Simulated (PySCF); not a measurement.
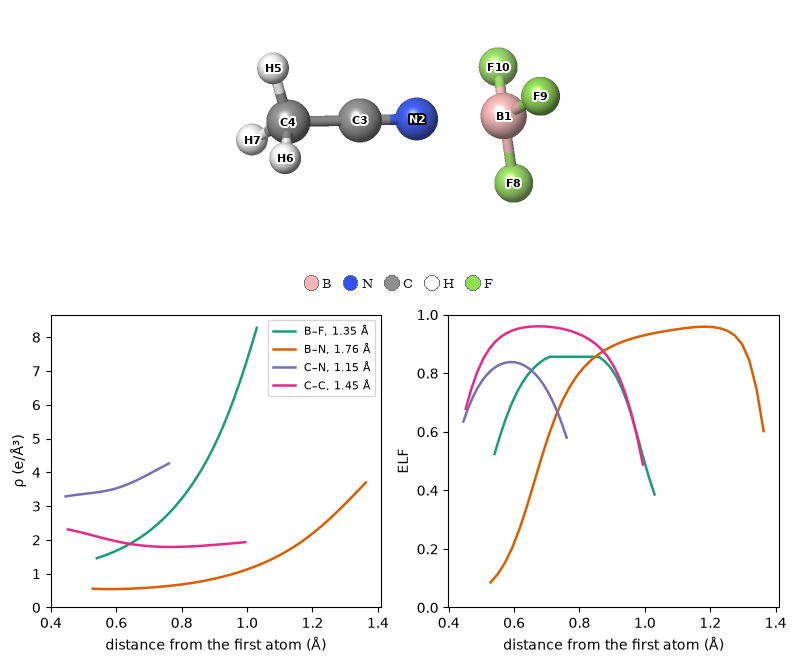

BF₃···C₂H₃N (B(NCMe)F3). Electron density and electron localisation function along straight lines between neighbouring atoms. The curves leave out the atomic cores. The structure is drawn too.

Geometry: PBE0-D3(BJ)/def2-SVP.

Level of theory: PBE0/pcSseg-1, SCF density, gas phase, non-relativistic in PySCF.

```tsv
atom	x (Å)	y (Å)	z (Å)
B	0.0533	0.0048	-2.2344
N	0.0337	-0.0034	-0.4753
C	0.0105	-0.0105	0.6727
C	-0.0262	-0.0198	2.1181
H	-1.0695	-0.0767	2.4595
H	0.4321	0.9003	2.5070
H	0.5270	-0.8904	2.4977
F	1.3766	0.0134	-2.5036
F	-0.6122	1.1463	-2.5136
F	-0.6008	-1.1408	-2.5238
```

**What can be read from the curves?**

B–F (1.35 Å): ρ is about 2.1 e/Å³ halfway; the ELF peaks at about 0.85 between the atoms, as expected for a polar covalent bond.
B1···N2 (1.76 Å): the density falls to about 0.54 e/Å³ on the way; the ELF peaks at about 0.95 between the atoms.
C–N (1.15 Å): ρ is about 3.5 e/Å³ halfway; the ELF peaks at about 0.85 between the atoms (a multiple bond).
C–C (1.45 Å): the density is about 1.8 e/Å³ at the midpoint; the ELF peaks at about 0.95 between the atoms; localised, covalent bonding.

The PBE0/pcSseg-1 NMR shielding run behind this (10 atoms in its input) took 15 s of wall time on one thread of Arm Neoverse V1, with a peak memory of 0.66 GiB. The host was shared, so the time is rough.
